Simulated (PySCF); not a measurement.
```xyz
18
charge 0, multiplicity 1
Si    2.4395    1.4583    0.2249
Si    0.4869    0.2768    0.6774
Ge   -1.4511    1.6230    0.6039
C     0.2527   -1.1625   -0.5341
C    -0.6114   -2.3197   -0.1139
C    -1.0897   -1.3840   -1.1706
H     2.4197    2.0603   -1.1100
H     3.6410    0.6252    0.2958
H     2.6452    2.5518    1.1780
H     0.5063   -0.3371    2.0219
H    -1.6957    2.2926   -0.7210
H    -1.4463    2.7804    1.5615
H    -2.7915    0.9920    0.8787
H     1.1066   -1.4231   -1.1493
H    -0.3163   -3.3168   -0.4066
H    -1.0794   -2.2763    0.8587
H    -1.1384   -1.7377   -2.1901
H    -1.8872   -0.6971   -0.9168
```

Geometry: an image of a reaction path computed with GFN2-xTB, not a minimum.

Describe the molecule in this file.

It has 18 atoms: 3 carbon, 12 hydrogen, 1 germanium and 2 silicon (C3H12GeSi2). Its SMILES string is `[SiH3][Si@@H]([GeH3])C1CC1`. Among its groups: Si–H bond. Coordination, clear cases only: 2 Si tetrahedral; 1 Ge tetrahedral.

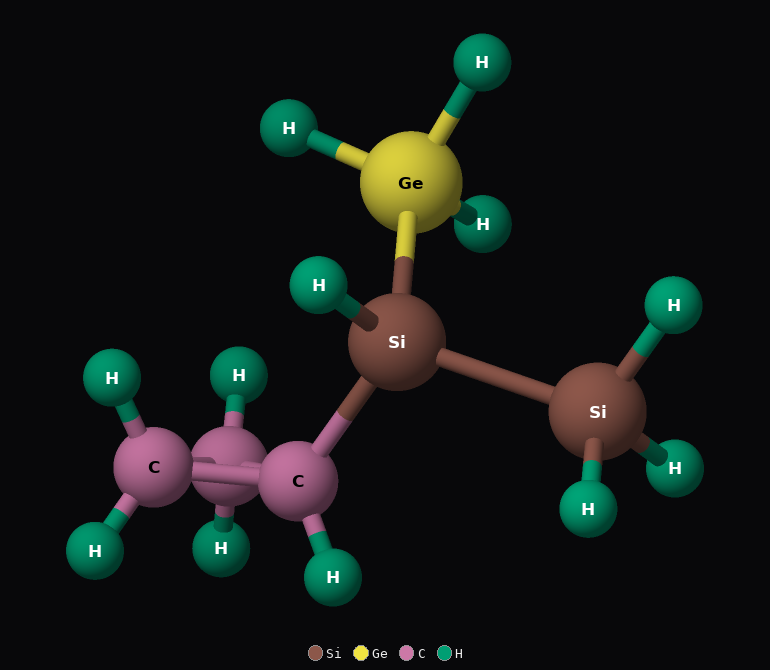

Timing: the PBE0/pcSseg-1 NMR shielding run behind this (18 atoms in its input) needed 51 s of wall time on one thread of Arm Neoverse N1, with a peak memory of 0.88 GiB. The host was shared, so the time is rough.
